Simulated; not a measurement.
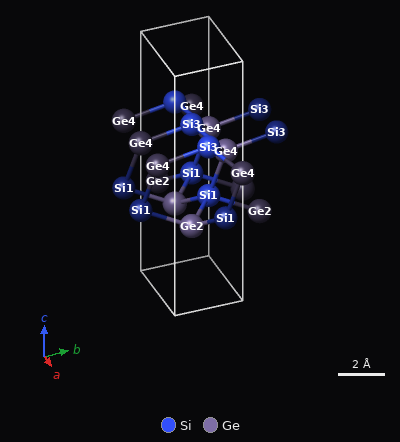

*The structure (ball-and-stick view of the 2 × 1 repeat of the cell, with the vacuum cut short, seen slightly off an axis; neighbours outside the cell are drawn fainter; atoms are numbered from 1 in the order of the input). An atom can appear more than once, as a periodic image.*

Near neighbours in the periodic cell (some may lie outside the picture): Si has 4 Ge at 2.41 to 2.51 Å; Ge has 3 Si at 2.41 Å; Si has 3 Ge at 2.38 Å; Ge has 4 Si at 2.38 to 2.51 Å.

Single-point calculation, with input and output: GeSi

System: GeSi (slab, 4 atoms in the cell).
Method: DFT, PBE, dispersion d3bj, plane waves, PAW, PAW set soft_1.

The run did not end well. Figures and captions count atoms from 1; the log counts them from 0 in places.

**The input**
```yaml
crystal:
  lattice:
    - [3.9206508983, 0.0, 0.0]
    - [-1.9603254491, 3.3953832773, 0.0]
    - [0.0, 0.0, 18.6760196397]
  atoms:
    - { symbol: Si, position: [0.3333333333, 0.6666666667, 0.2847882516] }
    - { symbol: Ge, position: [0.6666666667, 0.3333333334, 0.2409506997] }
    - { symbol: Si, position: [1.0, 0.5, 0.4441189905] }
    - { symbol: Ge, position: [0.6666666667, 0.8333333334, 0.404787338] }
basis:
  ecutwfc: "33.1 Ry"
kpoints:
  mp_grid: { grid: [7, 7, 1] }
hamiltonian:
  xc: pbe
  pseudopotentials: { kind: paw, paw: { folder: soft_1 } }
  dispersion: d3bj
scf:
  occupations: { method: gaussian, width: 0.1 }
  lower_state_search: full
output:
  forces: true
  eigenvalues: true
efield:
  axis: 3
  dipole_correction: true
  ramp_width: 0.04
```

Hardware: 1 thread of Intel Xeon (Sapphire Rapids), 32 GiB of memory available, shared host.

Command:
```bash
dft run input.yaml --threads 1 --pin off --max-ram 3072MiB --backend cpu --events-out ev --progress --plain --runs-dir out
```

**What the program printed**
```
the run goes by scf.lower_state_search full: where its kind and settings allow, a search for a lower-energy state can add stability tests and further SCF calculations, which can take many times as long as the SCF (see the manual's entry of the key); standard usually adds fewer, off none
Engine: dft, x86_64-unknown-linux-gnu
Pseudopotentials: kind: paw
Pseudopotential: Si, paw, valence charge 4, recommended cutoff 420 eV (normal), [file]
Pseudopotential: Ge, paw, valence charge 14, recommended cutoff 420 eV (normal), [file]
Functional definition: PBE
  parameter kappa = 0.804
  parameter beta = 0.06672455060314922
  exchange = pbe_x(kappa = kappa, mu = beta*pi^2/3)
  correlation = pbe_c(beta = beta)
Crystal: 4 atoms, lattice volume = 248.617 Å³
Basis set: ecut = 450.3484423711014 eV, 5393 PW (Γ), exchange–correlation on 60×60×270 points (8 copies of the dense FFT grid, shifted against one another)
Bands: 22, of which v1, the nominal top of the filled ones, is band 18 counted from 1 (17 counted from 0)
Symmetry: 2 space group operations
Space group: Cm (ITA 8), of the structure as read, at distance tolerance 6.3e-5 Å
k-points: 16 of 49 (time reversal used)
Non-local potential: Si, projectors of the file, l = 0: 2, l = 1: 2, l = 2: 1
Non-local potential: Ge, projectors of the file, l = 0: 2, l = 1: 2, l = 2: 3, l = 3: 1
PAW form: soft (Blöchl's): semilocal exchange-correlation on the pseudo side does not see the compensation charge
PAW one-centre angular grid: Si, 110 points (default); XC on 64 Gauss nodes
PAW one-centre angular grid: Ge, 590 points (default); XC on 64 Gauss nodes
Initial density: superposition of atomic densities (neutral atoms: chi_scale 0, normalization atom)
Initial wavefunctions: pseudopotential atomic-orbital guess
Functional: x = pbe(κ = 0.804, μ = 0.2195149727645171), c = pbe(β = 0.06672455060314922)
SCF iter   1: F=—  HF=-9860.866339 eV  |F-HF|=—  |Δ(HF+E_count)|=         —  Δρ=2.09e-2  dr2=1.42e0  ethr=3.10e-3  p=0.000 e·Å  D=2.85e-7 V/Å  ΔV_dip=-0.00 eV  dr2_dipole=2.99e-2  V_vac-E_F(+/−)=5.85/5.85 eV  ⟨swp⟩=8.3  Hψ=2042  notcnv=0
efield: sawtooth ramp at fractional position 0.8225 (placed from the atoms, in the widest stretch of the axis that holds none; the zero of the levels goes with the place), width 0.0400; the density the first Hamiltonian is built on has a dipole p = 0.000 e·Å; the dipole correction subtracts the counter field D = 2.85e-7 V/Å, which shifts the + side's vacuum level by -0.00 eV against the − side's; the planar-averaged density in the ramp window peaks in size at 3.2e-7 e/Å³
preconditioner: auto → Resta (q_TF=auto, 1.977 Å⁻¹)  ε∞=2.6  [insulator: Δε(μ)=0.460 eV  Ē_g=7.472 eV  σ=0.100 eV  W_gap=1.00  n_scr=40 (ndim 8)  ℏωp=9.4 eV  f_vac=0.579  D(μ)=0.01/eV (n_scr^D=0)  ε∞_Penn≈2.6  vacuum switching on, ρ_ref=4.0e-3 e/Å³]
SCF iter   2: F=—  HF=-9860.669891 eV  |F-HF|=—  |Δ(HF+E_count)|=   1.96e-1  Δρ=1.17e-2  dr2=7.73e-1  ethr=3.10e-3  p=0.057 e·Å  D=4.12e-2 V/Å  ΔV_dip=-0.77 eV  dr2_dipole=2.14e-1  V_vac-E_F(+/−)=4.76/5.52 eV  ⟨swp⟩=3.0  Hψ=592  notcnv=0
SCF iter   3: F=—  HF=-9860.909627 eV  |F-HF|=—  |Δ(HF+E_count)|=   2.40e-1  Δρ=1.10e-2  dr2=3.73e0  ethr=2.15e-3  p=-0.109 e·Å  D=-7.95e-2 V/Å  ΔV_dip=1.48 eV  dr2_dipole=1.61e0  V_vac-E_F(+/−)=5.77/4.28 eV  ⟨swp⟩=3.9  Hψ=757  notcnv=0  recentre
SCF iter   4: F=—  HF=-9860.579197 eV  |F-HF|=—  |Δ(HF+E_count)|=   3.30e-1  Δρ=2.93e-3  dr2=2.85e-2  ethr=2.15e-3  p=0.019 e·Å  D=1.41e-2 V/Å  ΔV_dip=-0.26 eV  dr2_dipole=3.72e-3  V_vac-E_F(+/−)=4.65/4.92 eV  ⟨swp⟩=3.1  Hψ=718  notcnv=0
SCF iter   5: F=—  HF=-9860.578498 eV  |F-HF|=—  |Δ(HF+E_count)|=   6.98e-4  Δρ=7.93e-4  dr2=1.86e-3  ethr=7.91e-5  p=0.013 e·Å  D=9.56e-3 V/Å  ΔV_dip=-0.18 eV  dr2_dipole=5.90e-5  V_vac-E_F(+/−)=4.54/4.72 eV  ⟨swp⟩=2.1  Hψ=457  notcnv=0
SCF iter   6: F=—  HF=-9860.579530 eV  |F-HF|=—  |Δ(HF+E_count)|=   1.03e-3  Δρ=1.93e-4  dr2=1.83e-4  ethr=5.17e-6  p=0.011 e·Å  D=8.04e-3 V/Å  ΔV_dip=-0.15 eV  dr2_dipole=2.15e-5  V_vac-E_F(+/−)=4.52/4.67 eV  ⟨swp⟩=2.6  Hψ=556  notcnv=0
SCF iter   7: F=—  HF=-9860.579559 eV  |F-HF|=—  |Δ(HF+E_count)|=   2.86e-5  Δρ=7.79e-5  dr2=3.26e-5  ethr=5.08e-7  p=0.011 e·Å  D=8.27e-3 V/Å  ΔV_dip=-0.15 eV  dr2_dipole=4.76e-6  V_vac-E_F(+/−)=4.51/4.66 eV  ⟨swp⟩=2.0  Hψ=638  notcnv=0
SCF iter   8: F=—  HF=-9860.579598 eV  |F-HF|=—  |Δ(HF+E_count)|=   3.87e-5  Δρ=2.49e-5  dr2=5.83e-6  ethr=9.06e-8  p=0.012 e·Å  D=8.53e-3 V/Å  ΔV_dip=-0.16 eV  dr2_dipole=2.11e-6  V_vac-E_F(+/−)=4.50/4.65 eV  ⟨swp⟩=2.0  Hψ=627  notcnv=0
SCF iter   9: F=—  HF=-9860.579598 eV  |F-HF|=—  |Δ(HF+E_count)|=   3.20e-7  Δρ=6.34e-6  dr2=1.82e-7  ethr=1.62e-8  p=0.012 e·Å  D=8.43e-3 V/Å  ΔV_dip=-0.16 eV  dr2_dipole=3.64e-8  V_vac-E_F(+/−)=4.49/4.65 eV  ⟨swp⟩=2.8  Hψ=631  notcnv=0
SCF iter  10: F=-9860.579598 eV  HF=-9860.579598 eV  |F-HF|=1.06e-8  |Δ(HF+E_count)|=   9.25e-8  Δρ=1.93e-6  dr2=1.04e-8  ethr=2.78e-10  p=0.012 e·Å  D=8.43e-3 V/Å  ΔV_dip=-0.16 eV  dr2_dipole=7.30e-10  V_vac-E_F(+/−)=4.49/4.65 eV  ⟨swp⟩=7.6  Hψ=1726  notcnv=0
SCF 1 converged in 10 iterations: F = -9860.579598 eV  dr2 = 1.04e-8
  greatest PAW one-centre occupation: 0.998 electrons in one spin orbital (limit 2), on the Ge atom at site 1 (counted from 0), in its partial waves of l = 2
Symmetry: 1 space group operations
k-points: 25 of 49 (time reversal used)
Initial density: read from a saved state, or passed on in memory by an earlier SCF of this step, an earlier step, the calling program or the single point that the run made first
iter 1 solved again at ethr=1.16e-6 eV; its pass at ethr=3.10e-3 eV (dr2=4.19e-4 eV) is discarded
SCF iter   1: F=—  HF=-9860.579582 eV  |F-HF|=—  |Δ(HF+E_count)|=         —  Δρ=1.54e-6  dr2=8.60e-9  ethr=1.16e-6  p=0.012 e·Å  D=8.43e-3 V/Å  ΔV_dip=-0.16 eV  dr2_dipole=1.41e-9  V_vac-E_F(+/−)=4.49/4.65 eV  ⟨swp⟩=4.4  Hψ=4779  notcnv=0
efield: sawtooth ramp at fractional position 0.8225 (kept from the solve that this one continues, or follows in the run), width 0.0400; the density the first Hamiltonian is built on has a dipole p = 0.012 e·Å; the dipole correction subtracts the counter field D = 8.43e-3 V/Å, which shifts the + side's vacuum level by -0.16 eV against the − side's; the planar-averaged density in the ramp window peaks in size at 4.7e-7 e/Å³
eigensolver tolerance schedule: the retry pair's looser diagonalisation over-reported the residual by 48676.18 of it (diagonalisation noise at an unbounded share of the residual, at the tolerance the schedule requests for it); recorded, not acted on — ethr = c·dr2/N_el stays at c = 1.0e-1
preconditioner: auto → Resta (q_TF=auto, 1.977 Å⁻¹)  ε∞=2.7  [insulator: Δε(μ)=0.492 eV  Ē_g=7.313 eV  σ=0.100 eV  W_gap=1.00  n_scr=40 (ndim 8)  ℏωp=9.4 eV  f_vac=0.595  D(μ)=0.01/eV (n_scr^D=0)  ε∞_Penn≈2.7  vacuum switching on, ρ_ref=3.9e-3 e/Å³]
SCF iter   2: F=—  HF=-9860.579598 eV  |F-HF|=—  |Δ(HF+E_count)|=   1.64e-5  Δρ=1.48e-6  dr2=2.16e-8  ethr=2.39e-11  p=0.012 e·Å  D=8.42e-3 V/Å  ΔV_dip=-0.16 eV  dr2_dipole=7.83e-9  V_vac-E_F(+/−)=4.49/4.65 eV  ⟨swp⟩=4.6  Hψ=1932  notcnv=0
SCF iter   3: F=-9860.579598 eV  HF=-9860.579598 eV  |F-HF|=2.87e-8  |Δ(HF+E_count)|=   1.79e-9  Δρ=1.07e-6  dr2=2.20e-8  ethr=2.39e-11  p=0.012 e·Å  D=8.43e-3 V/Å  ΔV_dip=-0.16 eV  dr2_dipole=9.26e-9  V_vac-E_F(+/−)=4.49/4.65 eV  ⟨swp⟩=1.0  Hψ=1654  notcnv=0
SCF 2 converged in 3 iterations: F = -9860.579598 eV  dr2 = 2.20e-8
Step cancelled. What follows is not a result of the run: it is the report of the last solve that finished, which converged after 3 SCF iterations.
Free energy (F): -9860.579598 eV
Harris-Foulkes:  -9860.579598 eV  (|F-HF|=2.87e-8)
Internal energy: -9860.579572 eV  (E = F + TS)
E sigma→0 (E₀):  -9860.579585 eV
Entropy (-TS):   -0.000026 eV (-0.007 meV/atom)
Fermi energy:    -0.453409 eV
Dipole field:    D = 0.008313 V/Å  (p = 0.011421 e·Å, saw-weighted, corrected)
Work function:   Φ+ = 4.4956 eV   Φ− = 4.6508 eV
Levels:          The Fermi level and band energies are counted from a zero that moves with the ramp; work functions are not
--- Per-component energies (eV) ---
  E_band       = -584.571429
  E_kinetic    = 262.956999
  E_local      = -18195.328896  (includes V_loc(G=0)·N_el)
  E_nonlocal   = 478.838456
  E_hartree    = 8836.388730
  E_xc         = -254.413839
  E_vxc        = -222.987034  (∫ρ·V_xc dr)
  E_paw        = -5046.498447  (= ΣΔE_a)
  E_vpaw       = -580.887852  (= ΣTr[D̂ρ^β])
  E_aug_tail   = 0.000047  (compensation charges beyond the density's cutoff)
  E_efield     = 0.000047  (sawtooth field / dipole correction)
  E_vefield    = 0.058358  (∫n·V_field dr)
  E_ewald      = 4058.445220
  E_disp       = -0.967889  (pairwise vdW)
  E_smearing   = -0.000026  (= −TS)
  E_closure    = 0.000000  (closes the sum)
  Σ components = -9860.579598   (vs F -9860.579598, Δ=0.00e0)
End of that report.
Error: SIGTERM received: cancelled by the caller after 8 completed passes of a stability check
```

**What the run reported**

```json
{"quantity": "outcome", "value": "stopped at the time limit"}
{"quantity": "wall time", "value": "48 s"}
{"quantity": "peak memory", "value": "0.54 GiB"}
```

Settings chosen away from the usual ones: scf.lower_state_search set to full; kpoints.mp_grid.grid set to [7, 7, 1] (from [9, 9, 1]); basis.ecutwfc set to 33.1 Ry (from 420). The run was cut off by its time limit, so the output is incomplete.
